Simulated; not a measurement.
## Electronic structure of H4O2Si···NH3 in real space

The calculation's input:

```
crystal:
  periodic: [false, false, false]
  atoms:
    - { symbol: Si, position_ang: [0.161438, -0.481138, -0.583211] }
    - { symbol: "N", position_ang: [-0.524216, 0.120631, 2.311171] }
    - { symbol: H, position_ang: [-1.437391, -0.350884, 2.394589] }
    - { symbol: H, position_ang: [-0.372585, 0.59994, 3.211087] }
    - { symbol: H, position_ang: [0.685909, -0.576921, -1.989635] }
    - { symbol: O, position_ang: [0.19337, 1.114193, -0.12987] }
    - { symbol: H, position_ang: [-0.15464, 1.119039, 0.808658] }
    - { symbol: H, position_ang: [-1.229726, -1.055727, -0.532774] }
    - { symbol: O, position_ang: [1.143827, -1.413605, 0.429006] }
    - { symbol: H, position_ang: [1.666311, -2.102215, -0.015341] }
    - { symbol: H, position_ang: [0.187704, -0.643016, 2.264321] }
basis:
  gaussian: { orbitals: def2-SVP }
hamiltonian:
  xc: blyp
relax:
  f_tol: 0.03
  max_steps: 50
output:
  orbitals: {}
```

Command:

```sh
dft run input.yaml --threads 2 --pin off --max-ram 3072MiB --backend cpu --events-out ev --progress --plain --runs-dir out
```

The fields are those of the run's last geometry, not of the input's.

All numbers below come from RKS BLYP/def2-SVP.

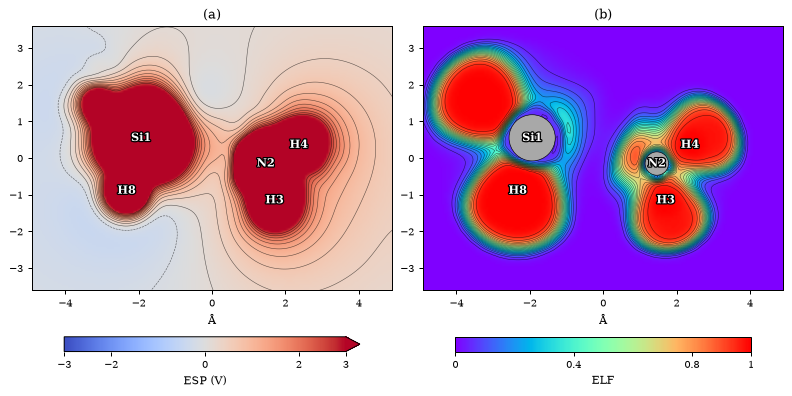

Figure 1. (a) electrostatic potential; (b) electron localisation function on the plane of atoms H3, N2 and H4. Grey discs cover the atomic cores in the ELF map.

**Describe what can be read from this map.**

The section cuts through Si, N and H sites.
N–H (1.03 Å): the ELF climbs to about 1 towards the hydrogen, as it does in any bond to H: an ordinary covalent bond to hydrogen.
Si–H (1.50 Å): the ELF climbs to about 1 towards the hydrogen.
Outside the dense part of the complex the potential is most negative (−0.4 V) near H8.

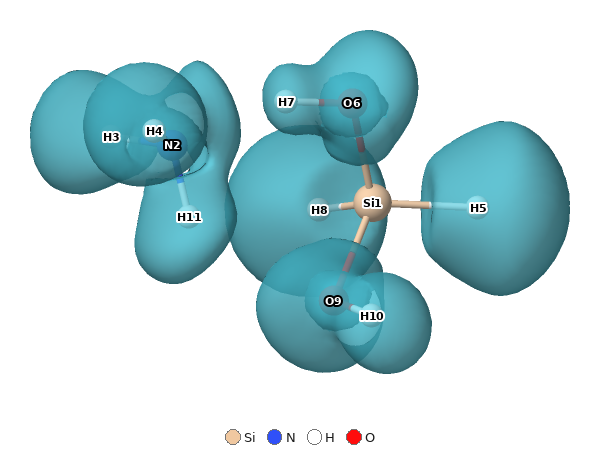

Figure 2. Isosurface of the ELF at 0.75 (cyan), seen at a tilt. Core shells and regions of very low density are left out.

**Identify the bonds, lone pairs and shells in this picture.**

The ELF exceeds this value in two regions around hydrogen nuclei, one joined region spread over several atoms (H, N), in which their bonds and any lone pairs are merged and two joined regions spread over several atoms (H, O), in which their bonds and any lone pairs are merged. Profiles from the grid: N2···H7 (1.83 Å): the ELF dips to about 0.20 between them; by its geometry a hydrogen bond between the two molecules, with no shared pair. Si–O (1.66 Å): the ELF peaks at about 0.85 between the atoms; a polar covalent bond.

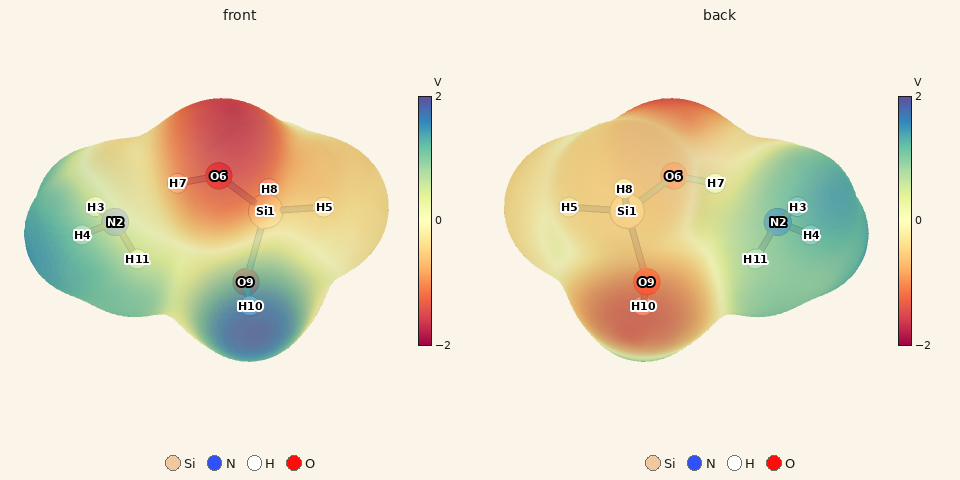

Figure 3. The electrostatic potential painted on the density surface at 0.001 e/bohr³, seen from the front and from behind; the colour scale runs from red (negative) to blue (positive).

**Which sites attract a positive test charge, and which a negative one?**

A positive charge is drawn to the negative regions and a negative charge to the positive ones. The most negative region (about −1.7 V) lies over O6, the most positive (about +1.7 V) over H10. O6 is a likely acceptor of a hydrogen bond.

Run time: the BLYP/def2-SVP relaxation behind this (11 atoms in its input) needed 22 s (wall time) on 2 threads of Arm Neoverse V2, with a peak memory of 0.12 GiB. The host was shared, and the program was a development build.
